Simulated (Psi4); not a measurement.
**MN15/6-311+G(d,p) run of BH2F (SMILES BF)**

What is the vertical singlet–triplet gap of BH2F at MN15/6-311+G**? 

The results are computed with Psi4 1.11.

4 further runs of the same task are left out: 4 set aside as unsound or not needed. Runs told in other sessions of the task aren't counted.

### 1 Starting point

The species is BH2F (4 atoms), meant as a singlet with charge 0. SMILES: `BF`. The shape is that of a PBE0-D4/def2-TZVP optimisation.

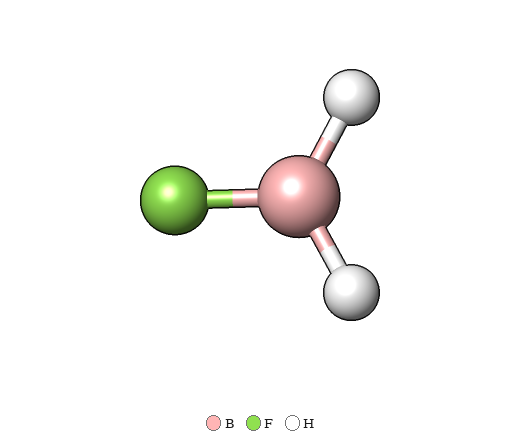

Viewed from a chosen angle; boron pink, fluorine green, hydrogen white.

### 2 The energy at MN15/6-311+G(d,p)

Input file bfh2.dat:

```
memory 1600 MB

molecule system {
  B     -0.027300    -0.004000    -0.030800
  F      1.061200    -0.296700     0.649900
  H     -1.012500    -0.649100     0.186200
  H      0.034200     0.889600    -0.825600
  symmetry c1
}

set {
  puream               true
  scf_type             pk
  dft_radial_points    50
  dft_spherical_points 194
}

result, w = energy('mn15/6-311+G**', return_wfn=True)
```

Run with:

```bash
$ psi4 bfh2.dat bfh2.out -n 1
```

bfh2.out, shortened:

```text
[...]
  Running in c1 symmetry.
[...]
  Nuclear repulsion =   27.175758468175218
[...]
  Multiplicity = 1
[...]
  Nalpha       = 8
  Nbeta        = 8
[...]
    Number of basis functions: 56
[...]
   @RKS iter   1:  -125.79694782062263   -5.57915e-01   6.94623e-03 ADIIS/DIIS
[...]
   @RKS iter   7:  -125.84782608171398   -5.91851e-09   3.40190e-07 DIIS
[...]
    Orbital Energies [Eh]
    ---------------------
    Doubly Occupied:
       1A    -24.284051     2A     -6.759184     3A     -1.265049
       4A     -0.625272     5A     -0.543358     6A     -0.527628
       7A     -0.497651     8A     -0.372843
[...]
  @RKS Final Energy:  -125.84782608171398
   => Energetics <=
    Nuclear Repulsion Energy =             27.1757584681752178
    One-Electron Energy =                -227.2273924282805808
    Two-Electron Energy =                  82.9252725807085653
    DFT Exchange-Correlation Energy =      -8.7214647023171850
    Empirical Dispersion Energy =           0.0000000000000000
    VV10 Nonlocal Energy =                  0.0000000000000000
    Total Energy =                       -125.8478260817139756
[...]
 Multipole Moments:
 ------------------------------------------------------------------------------------
     Multipole            Electronic (a.u.)      Nuclear  (a.u.)        Total (a.u.)
 ------------------------------------------------------------------------------------
 L = 1.  Multiply by 2.5417464519 to convert [e a0] to [Debye]
 Dipole X            :          1.6246256           -1.8791707           -0.2545450
 Dipole Y            :         -0.4370454            0.5054210            0.0683756
 Dipole Z            :          1.0162002           -1.1752995           -0.1590993
 Magnitude           :                                                    0.3078652
[...]
```

Wall time 3.6 s (1 thread of Intel Xeon Platinum 8259CL at 2.50GHz (Skylake/Cascade Lake), shared host); peak memory 0.36 GiB.

### 3 The triplet, same level

Input file job.inp:

```
memory 1.6 GB

molecule {
  0 3
  B     -0.027300    -0.004000    -0.030800
  F      1.061200    -0.296700     0.649900
  H     -1.012500    -0.649100     0.186200
  H      0.034200     0.889600    -0.825600
  units angstrom
  symmetry c1
}

set globals {
  basis                6-311+G**
  reference            uks
  puream               true
  scf_type             pk
  dft_radial_points    50
  dft_spherical_points 194
  maxiter              100
}

e_tot, wfn = energy('mn15', return_wfn=True)
```

Run with:

```bash
$ psi4 job.inp job.out -n 1
```

job.out, shortened:

```text
[...]
  Running in c1 symmetry.
[...]
  Nuclear repulsion =   27.175758468175218
[...]
  Multiplicity = 3
[...]
  Nalpha       = 9
  Nbeta        = 7
[...]
    Number of basis functions: 56
[...]
   @UKS iter   1:  -125.59069157805493   -3.51659e-01   6.15306e-03 DIIS/ADIIS
[...]
   @UKS iter   8:  -125.64061551387672   -1.82448e-08   4.87922e-07 DIIS
[...]
   @S^2 Observed:                2.002457259E+00
[...]
    Orbital Energies [Eh]
    ---------------------
    Alpha Occupied:
       1A    -24.315836     2A     -6.739701     3A     -1.288148
       4A     -0.653319     5A     -0.584651     6A     -0.554748
       7A     -0.548488     8A     -0.436929     9A     -0.174705
    Alpha Virtual:
      10A      0.043422    11A      0.060199    12A      0.070697
      13A      0.079962    14A      0.123697    15A      0.181860
      16A      0.195248    17A      0.298809    18A      0.307469
      19A      0.317852    20A      0.352669    21A      0.383533
      22A      0.406036    23A      0.461430    24A      0.503349
      25A      0.525942    26A      0.550010    27A      0.696228
[...]
  @UKS Final Energy:  -125.64061551387672
   => Energetics <=
    Nuclear Repulsion Energy =             27.1757584681752178
    One-Electron Energy =                -226.8069031892277962
    Two-Electron Energy =                  82.6704968621828726
    DFT Exchange-Correlation Energy =      -8.6799676550070224
    Empirical Dispersion Energy =           0.0000000000000000
    VV10 Nonlocal Energy =                  0.0000000000000000
    Total Energy =                       -125.6406155138767247
  UHF NO Occupations:
  HONO-2 :    7  A 1.9994449
  HONO-1 :    8  A 1.0000000
[...]
 Multipole Moments:
 ------------------------------------------------------------------------------------
     Multipole            Electronic (a.u.)      Nuclear  (a.u.)        Total (a.u.)
 ------------------------------------------------------------------------------------
 L = 1.  Multiply by 2.5417464519 to convert [e a0] to [Debye]
 Dipole X            :          1.6007430           -1.8791707           -0.2784277
 Dipole Y            :         -0.4304481            0.5054210            0.0749729
 Dipole Z            :          1.0010534           -1.1752995           -0.1742461
 Magnitude           :                                                    0.3369045
[...]
```

Wall time 4.8 s (1 thread of Intel Xeon Platinum 8259CL at 2.50GHz (Skylake/Cascade Lake), shared host); peak memory 0.36 GiB.

### 4 What came out

Level: MN15/6-311+G**.

| quantity | value |
| --- | --- |
| singlet: total energy | -125.84783 Eh |
| singlet: dipole moment | 0.78 D |
| singlet: HOMO energy | -10.15 eV |
| singlet: LUMO energy | -0.75 eV |
| singlet: HOMO–LUMO gap | 9.40 eV |
| triplet: total energy | -125.64062 Eh |
| triplet: dipole moment | 0.86 D |
| triplet: HOMO energy (highest over α and β) | -4.75 eV |
| triplet: ⟨S²⟩ | 2.002 |
| vertical energy of the triplet above the singlet | 5.638 eV |

**Reading.** At this shape the triplet lies 5.64 eV (544 kJ/mol) above the singlet.
